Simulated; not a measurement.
**Generalised stacking fault on (111) (glide set) of a GaP-AlP solid solution (72 atoms): geometry optimisation**

How does generalised stacking fault on (111) (glide set) of a GaP-AlP solid solution (72 atoms) relax, and what do bonds, charges and levels look like afterwards?

Calculated with an electronic-structure code; Kohn-Sham DFT, revPBE, PAW (set soft_2), plane waves.

## (1) Set-up

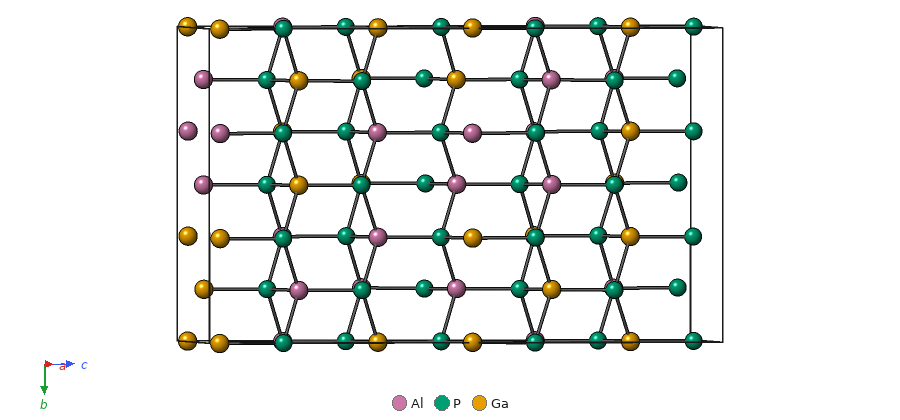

Start, viewed from the side, with the c axis across the page; aluminium pink, phosphorus teal, gallium orange. Bonds to atoms that aren't drawn are left out. Some periodic images of atoms are drawn too.

The cell holds 72 atoms: 18 Al, 36 P and 18 Ga. Its edges and angles: a = 6.683 Å, b = 11.576 Å, c = 19.111 Å, α = 90.0°, β = 88.3°, γ = 90.0°. It derives from GaP and AlP. Zinc-blende GaP lattice (a = 5.4569 Å, the value set for the mixture), cell with z along [111], 1 x 3 x 2 periods; the third cell vector is tilted by 0.083 of 1/2[11-2] and lengthened by 0.2 Å, so the cell holds one fault (glide set); displaced by a Gaussian of 0.01 Å; 18 of 36 Ga sites given to Al at random (lattice constant by Vegard's rule between GaP and AlP).

What the set-up can't give: Atoms were free to move along the slip, so the relaxation can undo part or all of it. The host structure and its lattice constant were typed by rule, without a check against the phase diagram.

## (2) Single point at the start

A single point comes first, to see the forces before anything moves.

input.yaml

```yaml
crystal:
  lattice:
    - [6.68331, 0.0, 0.0]
    - [0.0, 11.57583, 0.0]
    - [0.55692, 0.0, 19.10326]
  atoms:
    - { symbol: Al, position: [0.4981, 0.16469, 0.0197] }
    - { symbol: P, position: [0.49127, 0.16679, 0.14378] }
    - { symbol: Ga, position: [0.81649, 0.16707, 0.18567] }
    - { symbol: P, position: [0.81024, 0.16841, 0.30947] }
    - { symbol: Ga, position: [0.99928, 0.00086, 0.0202] }
    - { symbol: P, position: [0.984, 0.99994, 0.14529] }
    - { symbol: Al, position: [0.31877, 0.00026, 0.18533] }
    - { symbol: P, position: [0.30674, 0.99992, 0.30897] }
    - { symbol: Ga, position: [0.63588, 0.00057, 0.35109] }
    - { symbol: P, position: [0.62711, 0.99819, 0.47508] }
    - { symbol: Al, position: [0.4975, 0.50025, 0.01993] }
    - { symbol: P, position: [0.48782, 0.50019, 0.14412] }
    - { symbol: Ga, position: [0.81607, 0.49929, 0.18554] }
    - { symbol: P, position: [0.80763, 0.49907, 0.30821] }
    - { symbol: Al, position: [0.99958, 0.33292, 0.0212] }
    - { symbol: P, position: [0.98661, 0.3325, 0.14419] }
    - { symbol: Ga, position: [0.31751, 0.33346, 0.18511] }
    - { symbol: P, position: [0.30819, 0.33304, 0.30974] }
    - { symbol: Al, position: [0.63731, 0.33354, 0.34983] }
    - { symbol: P, position: [0.63003, 0.33383, 0.47335] }
    - { symbol: Ga, position: [0.1383, 0.16518, 0.34972] }
    - { symbol: P, position: [0.12727, 0.16589, 0.47316] }
    - { symbol: Ga, position: [0.4548, 0.16698, 0.51505] }
    - { symbol: P, position: [0.44572, 0.16713, 0.63881] }
    - { symbol: Al, position: [0.77826, 0.16577, 0.67972] }
    - { symbol: P, position: [0.76451, 0.16812, 0.80432] }
    - { symbol: Ga, position: [0.95707, 0.99898, 0.51551] }
    - { symbol: P, position: [0.94539, 0.00038, 0.63795] }
    - { symbol: Al, position: [0.27711, 0.99979, 0.68001] }
    - { symbol: P, position: [0.26632, 0.99964, 0.80309] }
    - { symbol: Ga, position: [0.5975, 0.00029, 0.84556] }
    - { symbol: P, position: [0.58644, 0.99913, 0.9693] }
    - { symbol: Ga, position: [0.49809, 0.83227, 0.02075] }
    - { symbol: P, position: [0.48784, 0.83227, 0.14452] }
    - { symbol: Al, position: [0.8191, 0.834, 0.18553] }
    - { symbol: P, position: [0.80681, 0.83366, 0.3098] }
    - { symbol: Ga, position: [0.9983, 0.66708, 0.0211] }
    - { symbol: P, position: [0.98841, 0.66769, 0.14438] }
    - { symbol: Al, position: [0.31534, 0.66656, 0.18487] }
    - { symbol: P, position: [0.30851, 0.66552, 0.30996] }
    - { symbol: Al, position: [0.64173, 0.66677, 0.35088] }
    - { symbol: P, position: [0.6275, 0.66695, 0.47434] }
    - { symbol: Ga, position: [0.13913, 0.4993, 0.34953] }
    - { symbol: P, position: [0.12757, 0.49988, 0.47545] }
    - { symbol: Al, position: [0.45586, 0.49997, 0.51595] }
    - { symbol: P, position: [0.44674, 0.50024, 0.63909] }
    - { symbol: Al, position: [0.77615, 0.49908, 0.68094] }
    - { symbol: P, position: [0.76547, 0.50033, 0.80384] }
    - { symbol: Al, position: [0.95702, 0.33394, 0.51502] }
    - { symbol: P, position: [0.94763, 0.3328, 0.63998] }
    - { symbol: Al, position: [0.277, 0.33503, 0.67968] }
    - { symbol: P, position: [0.2679, 0.33295, 0.80581] }
    - { symbol: Ga, position: [0.59525, 0.3315, 0.84581] }
    - { symbol: P, position: [0.58895, 0.33201, 0.96894] }
    - { symbol: Al, position: [0.09475, 0.16751, 0.84539] }
    - { symbol: P, position: [0.08513, 0.16751, 0.96848] }
    - { symbol: Al, position: [0.1344, 0.83139, 0.35079] }
    - { symbol: P, position: [0.12686, 0.83433, 0.47359] }
    - { symbol: Al, position: [0.45487, 0.83207, 0.51549] }
    - { symbol: P, position: [0.44514, 0.83381, 0.63928] }
    - { symbol: Ga, position: [0.77473, 0.83262, 0.68084] }
    - { symbol: P, position: [0.76435, 0.83534, 0.80375] }
    - { symbol: Ga, position: [0.95425, 0.66741, 0.51579] }
    - { symbol: P, position: [0.94752, 0.66631, 0.6391] }
    - { symbol: Ga, position: [0.27823, 0.66597, 0.67865] }
    - { symbol: P, position: [0.26436, 0.66618, 0.8038] }
    - { symbol: Ga, position: [0.59704, 0.66634, 0.84504] }
    - { symbol: P, position: [0.58682, 0.66693, 0.96825] }
    - { symbol: Ga, position: [0.09749, 0.50025, 0.84606] }
    - { symbol: P, position: [0.08499, 0.49922, 0.97104] }
    - { symbol: Al, position: [0.09915, 0.83486, 0.84413] }
    - { symbol: P, position: [0.08552, 0.83301, 0.96964] }
kpoints:
  mp_grid: { grid: [2, 1, 1] }
hamiltonian:
  xc: revpbe
scf:
  occupations: { method: fermi_dirac, width: 0.05 }
output:
  forces: true
  stress: true
  populations: intrinsic
  dos:
    method: { smearing: { sigma: 0.1 } }
    de: 0.1
    projected: { site_lists: { Al: [Al], Ga: [Ga], P: [P] } }
  eigenvalues: true
```

Command:

```sh
dft run input.yaml --threads 4 --pin off --max-ram 8192MiB --backend cpu --events-out ev --progress --plain --runs-dir out
```

Numbers of over 12 decimals in the logs are rounded to 6 here.

Output:

```text
Engine: dft, aarch64-unknown-linux-gnu
Pseudopotentials: kind: paw
Pseudopotential: Al, paw, valence charge 3, recommended cutoff 420 eV (normal), Al.paw
Pseudopotential: P, paw, valence charge 5, recommended cutoff 420 eV (normal), P.paw
Pseudopotential: Ga, paw, valence charge 13, recommended cutoff 420 eV (normal), Ga.paw
[... 5 lines on functional and potentials left out ...]
Crystal: 72 atoms, lattice volume = 1477.921 Å³
Basis set: ecut = 420 eV, 28917 PW (Γ), exchange–correlation on 90×160×256 points (8 copies of the dense FFT grid, shifted against one another)
Bands: 306, of which v1, the nominal top of the filled ones, is band 234 counted from 1 (233 counted from 0)
Symmetry: 1 space group operations
Space group: P1 (ITA 1), of the structure as read, at distance tolerance 1.1e-4 Å
k-points: 2
[... 10 lines on functional and potentials left out ...]
Initial density: superposition of atomic densities (neutral atoms: chi_scale 0, normalization atom), corrected by the library's trained network
Initial wavefunctions: pseudopotential atomic-orbital guess
Functional: x = revpbe(κ = 1.245, μ = 0.219515), c = pbe(β = 0.066725)
SCF iter   1: F=—  HF=-105198.349128 eV  |F-HF|=—  |Δ(HF+E_count)|=         —  Δρ=2.93e-3  dr2=2.27e-1  ethr=1.77e-3  ⟨swp⟩=8.5  Hψ=2973  notcnv=0  defer=26
preconditioner: auto → Resta (q_TF=auto, 2.252 Å⁻¹)  ε∞=4.0  [insulator: Δε(μ)=0.700 eV  Ē_g=12.138 eV  σ=0.050 eV  W_gap=1.00  n_scr=288 (ndim 8)  ℏωp=20.9 eV  f_vac=0.000  D(μ)=0.04/eV (n_scr^D=0)  ε∞_Penn≈4.0]
SCF iter   2: F=—  HF=-105198.286633 eV  |F-HF|=—  |Δ(HF+E_count)|=   6.25e-2  Δρ=1.43e-3  dr2=3.26e-2  ethr=4.84e-5  ⟨swp⟩=2.0  Hψ=1200  notcnv=0  defer=78
SCF iter   3: F=—  HF=-105198.283026 eV  |F-HF|=—  |Δ(HF+E_count)|=   3.61e-3  Δρ=7.89e-4  dr2=8.16e-3  ethr=6.97e-6  ⟨swp⟩=2.0  Hψ=985  notcnv=0  defer=78
SCF iter   4: F=—  HF=-105198.283536 eV  |F-HF|=—  |Δ(HF+E_count)|=   5.10e-4  Δρ=2.00e-4  dr2=8.41e-4  ethr=1.74e-6  ⟨swp⟩=2.0  Hψ=986  notcnv=0  defer=78
SCF iter   5: F=—  HF=-105198.283646 eV  |F-HF|=—  |Δ(HF+E_count)|=   1.10e-4  Δρ=7.44e-5  dr2=1.22e-4  ethr=1.80e-7  ⟨swp⟩=2.0  Hψ=987  notcnv=0  defer=78
SCF iter   6: F=—  HF=-105198.283692 eV  |F-HF|=—  |Δ(HF+E_count)|=   4.64e-5  Δρ=2.44e-5  dr2=1.76e-5  ethr=2.60e-8  ⟨swp⟩=2.5  Hψ=988  notcnv=0  defer=78
SCF iter   7: F=—  HF=-105198.283086 eV  |F-HF|=—  |Δ(HF+E_count)|=   6.07e-4  Δρ=9.83e-6  dr2=2.70e-6  ethr=3.76e-9  ⟨swp⟩=2.5  Hψ=1002  notcnv=0  defer=78
SCF iter   8: F=—  HF=-105198.283088 eV  |F-HF|=—  |Δ(HF+E_count)|=   1.75e-6  Δρ=3.63e-6  dr2=4.21e-7  ethr=5.76e-10  ⟨swp⟩=3.0  Hψ=932  notcnv=0  defer=78
SCF iter   9: F=-105198.283088 eV  HF=-105198.283088 eV  |F-HF|=7.43e-8  |Δ(HF+E_count)|=   2.95e-7  Δρ=1.63e-6  dr2=8.98e-8  ethr=2.14e-11  ⟨swp⟩=13.0  Hψ=3465  notcnv=0
SCF 1 converged in 9 iterations: F = -105198.283088 eV  dr2 = 8.98e-8
  greatest PAW one-centre occupation: 0.994 electrons in one spin orbital (limit 2), on the Ga atom at site 4 (counted from 0), in its partial waves of l = 2
SCF converged after 9 iterations
Free energy (F): -105198.283088 eV
Harris-Foulkes:  -105198.283088 eV  (|F-HF|=7.43e-8)
Internal energy: -105198.280609 eV  (E = F + TS)
E sigma→0 (E₀):  -105198.281848 eV
Entropy (-TS):   -0.002479 eV (-0.034 meV/atom)
Fermi energy:    7.349939 eV
--- Per-component energies (eV) ---
  E_band       = -1121.528218
  E_kinetic    = 5047.047178
  E_local      = -48269.737883  (includes V_loc(G=0)·N_el)
  E_nonlocal   = 9042.759247
  E_hartree    = 22271.090536
  E_xc         = -4185.145109
  E_vxc        = -3756.836498  (∫ρ·V_xc dr)
  E_paw        = -64906.998647  (= ΣΔE_a)
  E_vpaw       = -7726.932254  (= ΣTr[D̂ρ^β])
  E_aug_tail   = -0.001865  (compensation charges beyond the density's cutoff)
  E_ewald      = -24194.583403
  E_core_change = -2.710663  (= ΣΔE_core)
  E_smearing   = -0.002479  (= −TS)
  E_closure    = 0.000000  (closes the sum)
  Σ components = -105198.283088   (vs F -105198.283088, Δ=0.00e0)
--- Forces (eV/Å), atoms counted from 1 ---
  atom   1  Al    -1.52029802     0.29960329     0.15780611
  atom   2  P     -0.40957318    -0.04827032    -0.19154425
  atom   3  Ga     0.13217440    -0.05358351     0.17095233
  atom   4  P     -0.27654479    -0.25058126    -0.07760850
  atom   5  Ga    -1.36316943    -0.08500899     0.30754188
  atom   6  P      0.28902115     0.12950921    -0.36712046
  atom   7  Al    -0.06032464     0.00727062    -0.06241551
  atom   8  P     -0.00037602    -0.27897409    -0.09538801
  atom   9  Ga     0.06794069     0.13653232     0.08093978
  atom  10  P     -0.10131313     0.19277928    -0.11799617
  atom  11  Al    -1.51628911    -0.16168958     0.00352064
  atom  12  P     -0.15957310     0.04574987    -0.25596388
  atom  13  Ga     0.14619595     0.11714969    -0.11497772
  atom  14  P      0.00852063     0.14990523     0.20831740
[...]
atom  71  Al    -0.28558745    -0.20100433     0.39928222
  atom  72  P      1.54584711     0.12678633    -0.48680348
  max |Σ_I F_I| component: 3.93e-5 eV/Å
--- Stress (GPa, compression-positive) ---
        2.711698      -0.041814      -0.802241
       -0.041813       6.694329       0.035013
       -0.802217       0.035013       2.541473
  P = ⅓ Tr σ = 3.9825 GPa (39.825 kbar)
--- Band table (eV) ---
  k-point 0: bands = ["-8.5261", "-8.5074", "-8.4955", "-8.4888", [... 290 levels ...], "10.7986", "10.8059", "10.8385", "10.8622", "10.8783", "10.8865", "10.9114", "10.9315", "10.9446", "10.9580", "10.9781", "10.9859"]
  k-point 1: bands = ["-8.5266", "-8.5117", "-8.4981", "-8.4893", [... 290 levels ...], "10.9195", "10.9379", "10.9518", "10.9774", "10.9907", "11.0091", "11.0496", "11.0753", "11.0789", "11.0891", "11.1186", "11.1341"]
--- intrinsic populations: 72 sites ---
  site symbol       q [e]
     0     Al      2.5833
     1      P      5.2147
     2     Ga     12.9516
[...]
71      P      5.1842
  spilling = 0.000000 (of n_electrons = 468.000000)
```

Elapsed: 65 s, on 4 threads of Arm Neoverse V1, shared host; peak memory 4.5 GiB.

Read from the output:

```
free energy                                      : -105198.2831 eV
free energy per atom                             : -1461.0873 eV/atom
SCF cycles                                       : 9
pressure                                         : 3.982 GPa
r.m.s. force component                           : 0.3923 eV/Å
longest force                                    : 1.801 eV/Å
Fermi energy                                     : 7.35 eV
gap (highest filled to lowest empty level) : 0.558 eV
```

The r.m.s. force component of 0.39 eV/Å and the pressure of 4.0 GPa set the starting point.

Neighbours are counted within 2.68 Å (P-Al), 2.73 Å (P-Ga).

Length of the force by element and coordination:

```
element  coordination  atoms  mean length of the force (eV/Å)  spread   least   most
     Al           all     18                            0.473   0.508  0.0871   1.66
     Al             3      3                             1.58   0.058    1.52   1.66
     Al             4     15                            0.252   0.120  0.0871  0.530
     Ga           all     18                            0.432   0.423   0.136    1.4
     Ga             3      3                             1.36  0.0337    1.32    1.4
     Ga             4     15                            0.247  0.0937   0.136  0.454
      P           all     36                            0.507   0.492   0.116   1.80
      P             3      6                             1.58   0.129    1.42   1.80
      P             4     30                            0.292  0.0996   0.116  0.508
```

## (3) Relaxation

The atoms are relaxed in the fixed cell, aiming at the force tolerance of the input.

input.yaml, the sections that differ from step 2:

```yaml
output:
  forces: true
relax:
  f_tol: 0.05
  max_steps: 71
# crystal, kpoints, hamiltonian, scf: as in step 2
```

Output:

```text
[...]
Crystal: 72 atoms, lattice volume = 1477.921 Å³
Basis set: ecut = 420 eV, 28917 PW (Γ), exchange–correlation on 90×160×256 points (8 copies of the dense FFT grid, shifted against one another)
Bands: 306, of which v1, the nominal top of the filled ones, is band 234 counted from 1 (233 counted from 0)
Symmetry: 1 space group operations
[...]
k-points: 2
[...]
SCF iter   1: F=—  HF=-105198.349125 eV  |F-HF|=—  |Δ(HF+E_count)|=         —  Δρ=2.93e-3  dr2=2.27e-1  ethr=1.77e-3  ⟨swp⟩=8.5  Hψ=2973  notcnv=0  defer=26
[...]
SCF iter   6: F=-105198.283077 eV  HF=-105198.283073 eV  |F-HF|=3.99e-6  |Δ(HF+E_count)|=   7.23e-5  Δρ=2.40e-5  dr2=1.59e-5  ethr=1.34e-8  ⟨swp⟩=3.0  Hψ=1966  notcnv=0
SCF 1 converged in 6 iterations: F = -105198.283077 eV  dr2 = 1.59e-5
[...]
relax step   1: F+E_penalty+E_count = -105198.28307744 eV  Δ(F+E_penalty+E_count) = +0.000e0 eV  max|allowed force component| = 1.742e0 eV/Å  Δτ_max = 0.0000 Å  (6 SCF iters, dr2 threshold 6.25e-5 eV, accepted)
[...]
relax step   2: F+E_penalty+E_count = -105201.24561797 eV  Δ(F+E_penalty+E_count) = -2.963e0 eV  max|allowed force component| = 1.455e0 eV/Å  Δτ_max = 0.1948 Å  (6 SCF iters, dr2 threshold 1.00e-4 eV, accepted)
[...]
relax step   3: F+E_penalty+E_count = -105202.65563468 eV  Δ(F+E_penalty+E_count) = -1.410e0 eV  max|allowed force component| = 7.375e-2 eV/Å  Δτ_max = 0.1664 Å  (7 SCF iters, dr2 threshold 1.00e-4 eV, accepted)
[...]
relax step   4: F+E_penalty+E_count = -105202.67166645 eV  Δ(F+E_penalty+E_count) = -1.603e-2 eV  max|allowed force component| = 1.341e-2 eV/Å  Δτ_max = 0.0355 Å  (8 SCF iters, accepted)
SCF converged after 8 iterations
Free energy (F): -105202.671666 eV
[...]
Internal energy: -105202.671666 eV  (E = F + TS)
E sigma→0 (E₀):  -105202.671666 eV
Entropy (-TS):   -0.000001 eV (-0.000 meV/atom)
Fermi energy:    6.838113 eV
[...]
--- Forces (eV/Å), atoms counted from 1 ---
  atom   1  Al     0.00539845     0.00155911    -0.00472048
  atom   2  P      0.00132895    -0.00172622     0.00390634
  atom   3  Ga    -0.00051680    -0.00251499     0.00240708
  atom   4  P     -0.00307333     0.00367990     0.00219582
  atom   5  Ga    -0.00618354     0.00176149    -0.00041895
  atom   6  P      0.00162384    -0.00253854     0.00723123
  atom   7  Al    -0.01139926     0.00310695     0.00335739
  atom   8  P     -0.00144668    -0.00109079    -0.00036831
  atom   9  Ga    -0.00257089    -0.00084323     0.00593190
  atom  10  P      0.00019913     0.00084951    -0.00339390
  atom  11  Al     0.00563434    -0.00174072    -0.00335908
  atom  12  P     -0.00269168     0.00264378     0.00731912
  atom  13  Ga    -0.00155460     0.00250889     0.00094997
  atom  14  P      0.00809625    -0.00350291    -0.00017871
[...]
atom  71  Al     0.00281121     0.00063410    -0.00480419
  atom  72  P      0.01197936    -0.00154443    -0.00949051
  max |Σ_I F_I| component: 5.80e-5 eV/Å
--- Relaxed structure (4 steps of the walk, 4 accepted, 0 SCFs on fresh bases) ---
  F+E_penalty+E_count = -105202.67166645 eV   max|allowed force component| = 1.341e-2 eV/Å
  atoms:
    - { symbol: Al, position: [0.457595, 0.166893, 0.015851] }
    - { symbol: P, position: [0.460182, 0.166562, 0.140068] }
    - { symbol: Ga, position: [0.791418, 0.166628, 0.182584] }
    - { symbol: P, position: [0.792764, 0.166651, 0.307096] }
[...]
- { symbol: P, position: [0.126749, 0.833214, 0.973423] }
```

It took 1.9 min on 4 threads; peak memory 4.5 GiB.

The steps of the relaxation:

```
step  energy less that of the first step (eV)  largest force component (eV/Å)
   1                                   0.0000                          1.7417
   2                                  -2.9625                          1.4552
   3                                  -4.3726                          0.0738
   4                                  -4.3886                          0.0134
```

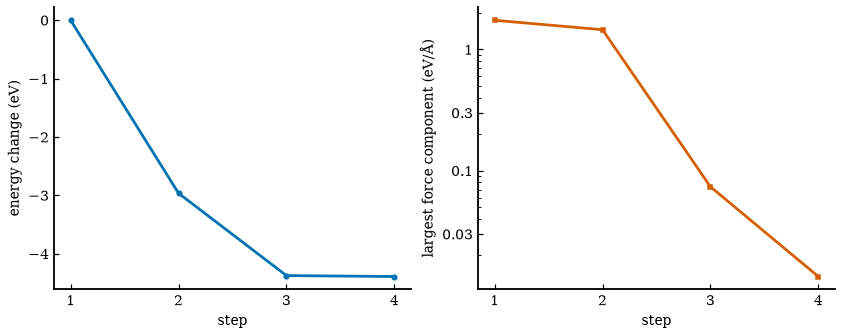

Energy and largest force along the relaxation.

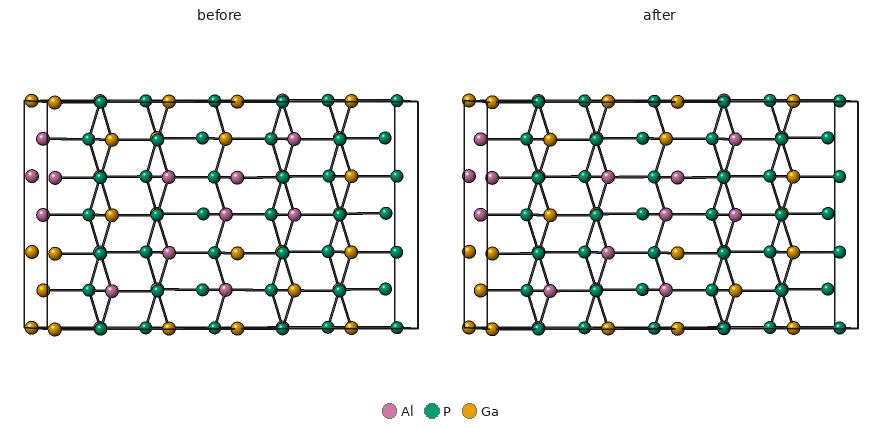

The structure before and after the relaxation, drawn at the same scale. Bonds to atoms that aren't drawn are left out.

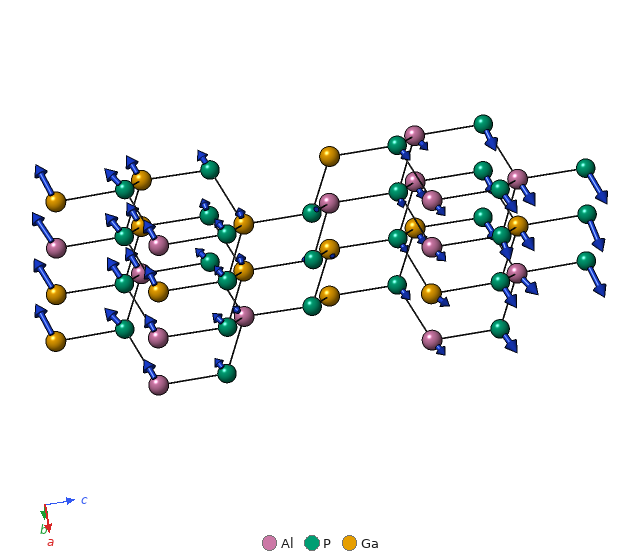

Displacements in the relaxation, exaggerated; the longest in the cell stands for 0.30 Å. Drawn is a slice 4 Å thick, seen at a slant to the bc plane.

The atoms that moved most (Å):

```
atom      dx      dy      dz  length
Al15  -0.281   0.002  -0.109   0.301
 P56   0.285  -0.009   0.092   0.300
 Ga5  -0.281  -0.010  -0.082   0.293
Ga37  -0.275  -0.005  -0.096   0.292
Ga33  -0.274   0.010  -0.087   0.288
 P70   0.282   0.007   0.053   0.287
 P72   0.278   0.002   0.072   0.287
 P68   0.264  -0.008   0.109   0.286
```

The relaxation changed the energy by -61.0 meV/atom, and atoms moved by 0.17 Å r.m.s., 0.30 Å at most.

[end of part 1 of 2]

[Logs are printed without paths, hosts, clocks, repeated set-up lines and the standing remarks that a program may print on its own settings, such as how far it seeks lower states.]

[Hosts, paths, dates, database ids (printed as entryN), source tags and the programs' standing remarks are cut or masked in the printed files.]
